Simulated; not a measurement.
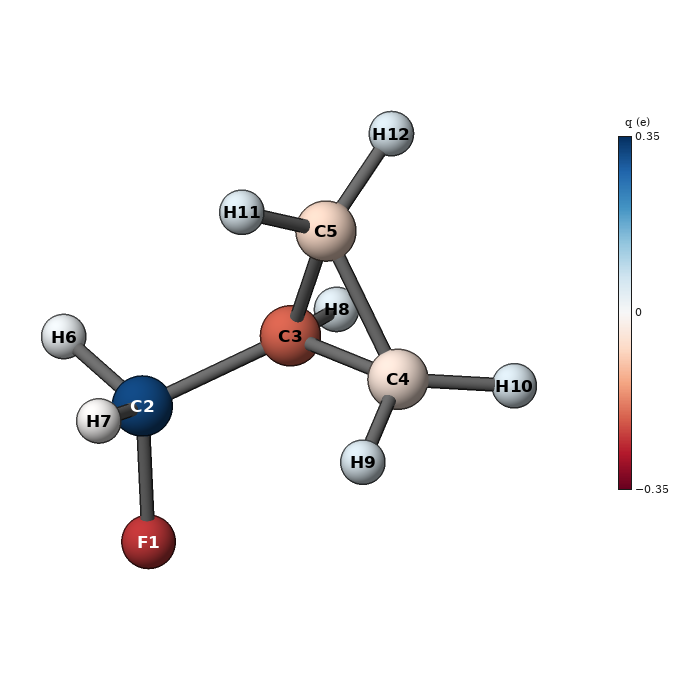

Atoms are coloured by their Mulliken charges. The geometry was computed by an optimisation with PBE-D4/def2-SVP. No frequency run is at hand to confirm it as a minimum. Level of theory: RKS PBE-D4/def2-SVP.

Which atom carries the highest charge (most positive or least negative)?

Answer. C2 (0.32 e).

And the lowest?

Answer. F1 (−0.25 e).

Give the Mulliken charges atom by atom.

```csv
atom,value (e)
F1,−0.25
C2,0.32
C3,−0.20
C4,−0.04
C5,−0.07
H6,0.02
H7,0.00
H8,0.04
H9,0.05
H10,0.05
H11,0.04
H12,0.05
```

Mulliken values depend strongly on the basis set and can even reverse the polarity of a bond.

A run of the calculation behind this (12 atoms in its input) took 6.5 s (wall time) on 4 threads of Arm Neoverse V1. The host was shared with other jobs. The program was a development build.
